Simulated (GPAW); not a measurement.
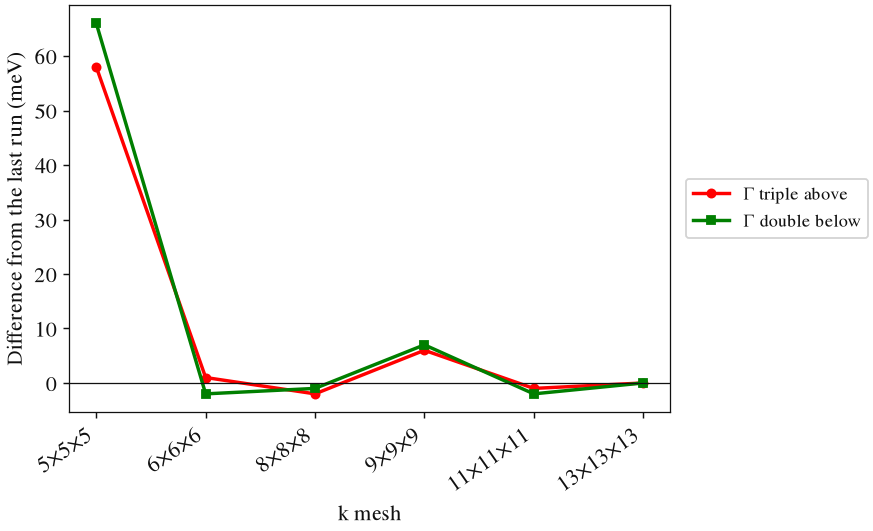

Levels of zincblende CuO, space group F-43m (No. 216), 2 atoms in the primitive cell (cubic a = 4.655 Å), a metal, as the k mesh is raised at fixed smearing. Each is counted from the Fermi level of its run and named by k point, degeneracy (spin aside) and its side in the last run. Method: r2SCAN, GPAW PAW data sets (gpaw-data 1.2.1), no spin polarisation, no spin-orbit coupling, 800 eV cutoff, Fermi-Dirac smearing of 0.05 eV (GPAW).

Q: How do these levels converge with the mesh?

A: They move together: their mean lies up to 62 meV from that of the last run, and each level follows the mean within 4 meV. So it is mostly the Fermi level that moves: it is fixed by counting states on the mesh. From 6×6×6 on, all stay within 20 meV of the last run.

| k mesh | Γ triple above (eV) | Γ double below (eV) |
| --- | --- | --- |
| 5×5×5 | 0.797 | −1.862 |
| 6×6×6 | 0.740 | −1.930 |
| 8×8×8 | 0.737 | −1.929 |
| 9×9×9 | 0.745 | −1.921 |
| 11×11×11 | 0.738 | −1.930 |
| 13×13×13 | 0.739 | −1.928 |

The PAW data sets were made with another functional. An odd number of electrons without spin polarisation forces a metal; a magnetic or distorted state may lie lower. The run has no spin polarisation, though such a crystal can be magnetic. Semilocal functionals often make such compounds metallic where correlation or magnetic order opens a gap, which also shifts bond lengths. The usual form of CuO is monoclinic. The cell was built from a pattern and not relaxed, so its bond lengths can be off.

Cost: 6 timed runs behind this took 29 s to 3.5 min of wall time each (median 84 s), on one thread of Arm Neoverse V1. The hosts were shared with other jobs, which can slow a run.
